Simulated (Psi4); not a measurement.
Run report: AuF, geometry relaxation (part 1 of 4)

The run: geometry relaxation of AuF, SMILES [F][Au]. Method and program: PBE/def2-SVPD, RKS, core potentials def2 (Psi4 1.11).

The geometry comes from this level: PBE0-D4/def2-TZVP.

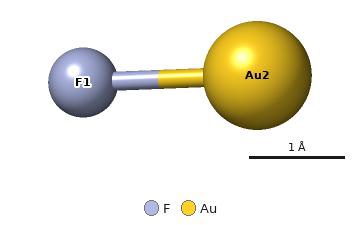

**Figure 1.** The starting structure (ball-and-stick view, seen at a tilt; atoms are numbered from 1 in the order of the input). Sticks mark near contacts.

## Summary

```json
{"quantity": "outcome", "value": "converged"}
{"quantity": "total energy", "value": "−235.413183 hartree"}
{"quantity": "basis functions", "value": "58"}
{"quantity": "HOMO", "value": "−7.16 eV"}
{"quantity": "LUMO", "value": "−5.15 eV"}
{"quantity": "dipole moment", "value": "3.99 D"}
{"quantity": "hardware", "value": "1 thread of AMD EPYC (Zen 3), 64 GiB of memory available, shared host"}
{"quantity": "wall time", "value": "25 s"}
{"quantity": "peak memory", "value": "0.47 GiB"}
```

## Input file (run.py)
```python
import psi4

psi4.set_memory('1600 MB')
psi4.set_num_threads(1)
psi4.set_output_file('run.log', False)

molecule = psi4.geometry("""
0 1
F      1.58680303    -0.61812942     0.78480326
Au    -1.53124508     0.50455688    -0.77724436
units au
symmetry c1
""")

psi4.set_options({
    'reference': 'rks',
    'puream': True,
    'scf_type': 'pk',
    'dft_radial_points': 99,
    'dft_spherical_points': 590,
    'g_convergence': 'gau_tight',
    'geom_maxiter': 50,
})

e_tot, wfn = psi4.optimize('pbe/def2-SVPD', molecule=molecule, return_wfn=True)
print(f'pbe/def2-SVPD energy: {e_tot:.10f} Eh')
print(molecule.to_string(dtype='xyz', units='Angstrom'))
for k, v in sorted(psi4.core.scalar_variables().items()):
    print(f'{k:45s} {v:18.10f}')
```

Run as:
```bash
python run.py
```

## What the program printed
```
:19:10:11,14 WARNING  [psi4.optking:38] Some dependencies such as QCElemental have not yet finished migration to pydantic v2. If issues are encountered please downgrade pydantic or upgrade QCElemental as appropriate
    			-----------------------------------------

    			 OPTKING 3.0: for geometry optimizations

    			        with contributions from

    			-----------------------------------------

		 -- Optimization Parameters --
	GEOM_MAXITER                   =              50
	ALG_GEOM_MAXITER               =              50
	PRINT                          =               1
	OPT_TYPE                       =             MIN
	STEP_TYPE                      =             RFO
	PROGRAM                        =            PSI4
	STEEPEST_DESCENT_TYPE          =         OVERLAP
	CONJUGATE_GRADIENT_TYPE        =        FLETCHER
	OPT_COORDINATES                =        INTERNAL
	RFO_FOLLOW_ROOT                =           False
	RFO_ROOT                       =               0
	ACCEPT_SYMMETRY_BREAKING       =           False
	DYNAMIC_LVL                    =               0
	DYNAMIC_LVL_MAX                =               0
	IRC_STEP_SIZE                  =             0.2
	IRC_DIRECTION                  =         FORWARD
	IRC_POINTS                     =              20
	IRC_MODE                       =          NORMAL
	IRC_CONVERGENCE                =            -0.7
	INTRAFRAG_STEP_LIMIT           =             0.5
	INTRAFRAG_STEP_LIMIT_MIN       =           0.001
	INTRAFRAG_STEP_LIMIT_MAX       =             1.0
	INTERFRAG_STEP_LIMIT           =             0.5
	INTERFRAG_STEP_LIMIT_MIN       =           0.001
	INTERFRAG_STEP_LIMIT_MAX       =             1.0
	ENSURE_BT_CONVERGENCE          =           False
	SIMPLE_STEP_SCALING            =           False
	CONSECUTIVE_BACKSTEPS          =               0
	RFO_NORMALIZATION_MAX          =             100
	RSRFO_ALPHA_MAX                =     100000000.0
	PRINT_TRAJECTORY_XYZ_FILE      =           False
	WRITE_TRAJECTORY               =           False
	FROZEN_DISTANCE                =
	FROZEN_BEND                    =
gradient() will perform analytic gradient computation.

   => Loading Basis Set <=

    Name: DEF2-SVPD
    Role: ORBITAL
    Keyword: BASIS

    !!!  WARNING: ECP capability is in beta. Please check occupations closely.  !!!

         ---------------------------------------------------------
                                   SCF
                              RKS Reference
                        1 Threads,   1525 MiB Core
         ---------------------------------------------------------

  ==> Geometry <==

    Molecular point group: c1
    Full point group: C_inf_v

    Geometry (in Bohr), charge = 0, multiplicity = 1:

       Center              X                  Y                   Z               Mass
    ------------   -----------------  -----------------  -----------------  -----------------
         F            0.000000000000    -0.000000000000     3.341397894540    18.998403162730
         AU          -0.000000000000     0.000000000000    -0.322294411268   196.966568790000

  Running in c1 symmetry.

  Rotational constants: A = ************  B =      0.25884  C =      0.25884 [cm^-1]
  Rotational constants: A = ************  B =   7759.80213  C =   7759.80213 [MHz]
  Nuclear repulsion =   46.674225269671112

  Charge       = 0
  Multiplicity = 1
  Electrons    = 28
  Nalpha       = 14
  Nbeta        = 14

  ==> Algorithm <==

  SCF Algorithm Type is PK.
  DIIS enabled.
  MOM disabled.
  Fractional occupation disabled.
  Guess Type is SAD.
  Energy threshold   = 1.00e-08
  Density threshold  = 1.00e-08
  Integral threshold = 1.00e-12

  ==> Primary Basis <==

  Basis Set: DEF2-SVPD
    Blend: DEF2-SVPD
    Number of shells: 22
    Number of basis functions: 58
    Number of Cartesian functions: 65
    Spherical Harmonics?: true
    Max angular momentum: 3

  Core potential: DEF2-SVPD
    Number of shells: 4
    Number of ECP primitives: 14
    Number of ECP core electrons: 60
    Max angular momentum: 3

  ==> DFT Potential <==

   => LibXC <=

    Version 7.1.2

   => Composite Functional: PBE <=

    PBE GGA Exchange-Correlation Functional

    Deriv               =              1
    GGA                 =           TRUE
    Meta                =          FALSE

    Exchange Hybrid     =          FALSE
    MP2 Hybrid          =          FALSE

   => Exchange Functionals <=

    1.0000     XC_GGA_X_PBE

   => Correlation Functionals <=

    1.0000     XC_GGA_C_PBE

   => LibXC Density Thresholds  <==

    XC_GGA_C_PBE:  1.00E-12
    XC_GGA_X_PBE:  1.00E-15

   => Molecular Quadrature <=

    Radial Scheme          =       TREUTLER
    Pruning Scheme         =           NONE
    Nuclear Scheme         =       TREUTLER

    Blocking Scheme        =         OCTREE
    BS radius alpha        =              1
    Pruning alpha          =              1
    Radial Points          =             99
    Spherical Points       =            590
    Total Points           =         110965
    Total Blocks           =            918
    Max Points             =            255
    Max Functions          =             58
    Weights Tolerance      =       1.00E-15

  ==> Integral Setup <==

  Using in-core PK algorithm.
 [-0.00000000 -0.00000000  0.00920872]]
	   0.176513

	         Geometry (au)                                       Gradient (au)
   0.0000000000  -0.0000000000   3.3413978945		   0.0000000000   0.0000000000  -0.0092129548
  -0.0000000000   0.0000000000  -0.3222944113		  -0.0000000000  -0.0000000000   0.0092087153

	        --- Internal Coordinate Step in ANG or DEG, aJ/ANG or AJ/DEG ---
	-------------------------------------------------------------------------------
	           Coordinate      Previous         Force          Change          New
	           ----------      --------        ------          ------        ------
	               R(1,2)       1.93874        0.07589        0.02754       1.96628
	-------------------------------------------------------------------------------

	                            ===> Fragment 1 <==

	 Z (Atomic Numbers)          Masses                          Geom
	       9.000000            18.998403          0.00000000 -0.00000000  3.36741826
	      79.000000            196.966569        -0.00000000  0.00000000 -0.34831478

	 - Coordinate -           - BOHR/RAD -       - ANG/DEG -
	 R(1,2)           =         3.715733           1.966281

	                                 ==> Convergence Check <==

	Measures of convergence in internal coordinates in au.

	Criteria marked as inactive (o), active & met (*), and active & unmet ( ).

	----------------------------------------------------------------------------------------------~
	   Step    Total Energy     Delta E     Max Force     RMS Force      Max Disp      RMS Disp   ~
	----------------------------------------------------------------------------------------------~
	  Convergence Criteria              o    1.50e-05 *    1.00e-05 *    6.00e-05 *    4.00e-05 *~
	----------------------------------------------------------------------------------------------~
	     1    -235.41295470   -2.35e+02 o    9.21e-03      9.21e-03      5.20e-02      5.20e-02    ~
	----------------------------------------------------------------------------------------------

 [-0.00000000  0.00000000 -0.00024067]]

 	   0.181595

	   0.181595

	         Geometry (au)                                       Gradient (au)
   0.0000000000  -0.0000000000   3.3888606092		   0.0000000000  -0.0000000000   0.0002383535
  -0.0000000000   0.0000000000  -0.3268724257		  -0.0000000000   0.0000000000  -0.0002406696

	Current energy:      -235.4131823642
	Energy change for the previous step:
		Actual       :        -0.0002276668
		Projected    :        -0.0002396693

	        --- Internal Coordinate Step in ANG or DEG, aJ/ANG or AJ/DEG ---
	-------------------------------------------------------------------------------
	           Coordinate      Previous         Force          Change          New
	           ----------      --------        ------          ------        ------
	               R(1,2)       1.96628       -0.00197       -0.00070       1.96558
	-------------------------------------------------------------------------------

	                            ===> Fragment 1 <==

	 Z (Atomic Numbers)          Masses                          Geom
	       9.000000            18.998403          0.00000000 -0.00000000  3.38820114
	      79.000000            196.966569        -0.00000000  0.00000000 -0.32621296

	 - Coordinate -           - BOHR/RAD -       - ANG/DEG -
	 R(1,2)           =         3.714414           1.965583

	                                 ==> Convergence Check <==

	Measures of convergence in internal coordinates in au.

	Criteria marked as inactive (o), active & met (*), and active & unmet ( ).

	----------------------------------------------------------------------------------------------
	   Step    Total Energy     Delta E     Max Force     RMS Force      Max Disp      RMS Disp
	----------------------------------------------------------------------------------------------
	  Convergence Criteria              o    1.50e-05 *    1.00e-05 *    6.00e-05 *    4.00e-05 *
	----------------------------------------------------------------------------------------------
	     2    -235.41318236   -2.28e-04 o    2.40e-04      2.40e-04      1.32e-03      1.32e-03    ~
	----------------------------------------------------------------------------------------------

 [ 0.00000000 -0.00000000 -0.00001879]]

 	   0.181943

	   0.181943

	         Geometry (au)                                       Gradient (au)
   0.0000000000  -0.0000000000   3.3876577063		  -0.0000000000   0.0000000000   0.0000164406
  -0.0000000000   0.0000000000  -0.3267563997		   0.0000000000  -0.0000000000  -0.0000187919

	Current energy:      -235.4131825174
	Energy change for the previous step:
		Actual       :        -0.0000001532
		Projected    :        -0.0000001579

	        --- Internal Coordinate Step in ANG or DEG, aJ/ANG or AJ/DEG ---
	-------------------------------------------------------------------------------
	           Coordinate      Previous         Force          Change          New
	           ----------      --------        ------          ------        ------
	               R(1,2)       1.96558       -0.00015       -0.00005       1.96553
	-------------------------------------------------------------------------------

	                            ===> Fragment 1 <==

	 Z (Atomic Numbers)          Masses                          Geom
	       9.000000            18.998403          0.00000000 -0.00000000  3.38760929
	      79.000000            196.966569        -0.00000000  0.00000000 -0.32670799

	 - Coordinate -           - BOHR/RAD -       - ANG/DEG -
	 R(1,2)           =         3.714317           1.965532

	                                 ==> Convergence Check <==

	Measures of convergence in internal coordinates in au.

	Criteria marked as inactive (o), active & met (*), and active & unmet ( ).

	----------------------------------------------------------------------------------------------
	   Step    Total Energy     Delta E     Max Force     RMS Force      Max Disp      RMS Disp
	----------------------------------------------------------------------------------------------
	  Convergence Criteria              o    1.50e-05 *    1.00e-05 *    6.00e-05 *    4.00e-05 *
	----------------------------------------------------------------------------------------------
	     3    -235.41318252   -1.53e-07 o    1.76e-05      1.76e-05      9.68e-05      9.68e-05    ~
	----------------------------------------------------------------------------------------------

 [-0.00000000  0.00000000 -0.00000247]]

 	   0.181968

	   0.181968

	         Geometry (au)                                       Gradient (au)
   0.0000000000  -0.0000000000   3.3875694005		   0.0000000000  -0.0000000000   0.0000001133
  -0.0000000000   0.0000000000  -0.3267478822		  -0.0000000000   0.0000000000  -0.0000024672

	Current energy:      -235.4131825171
	Energy change for the previous step:
		Actual       :         0.0000000003
		Projected    :        -0.0000000009

	        --- Internal Coordinate Step in ANG or DEG, aJ/ANG or AJ/DEG ---
	-------------------------------------------------------------------------------
	           Coordinate      Previous         Force          Change          New
	           ----------      --------        ------          ------        ------
	               R(1,2)       1.96553       -0.00001       -0.00000       1.96553
	-------------------------------------------------------------------------------

	                            ===> Fragment 1 <==

	 Z (Atomic Numbers)          Masses                          Geom
	       9.000000            18.998403          0.00000000 -0.00000000  3.38756586
	      79.000000            196.966569        -0.00000000  0.00000000 -0.32674434

	 - Coordinate -           - BOHR/RAD -       - ANG/DEG -
	 R(1,2)           =         3.714310           1.965528

	                                 ==> Convergence Check <==

	Measures of convergence in internal coordinates in au.

	Criteria marked as inactive (o), active & met (*), and active & unmet ( ).

	----------------------------------------------------------------------------------------------
	   Step    Total Energy     Delta E     Max Force     RMS Force      Max Disp      RMS Disp
	----------------------------------------------------------------------------------------------
	  Convergence Criteria              o    1.50e-05 *    1.00e-05 *    6.00e-05 *    4.00e-05 *
	----------------------------------------------------------------------------------------------
	     4    -235.41318252    3.01e-10 o    1.29e-06 *    1.29e-06 *    7.09e-06 *    7.09e-06 *  ~
	----------------------------------------------------------------------------------------------

	                      ===> Final Convergence Report <===
```
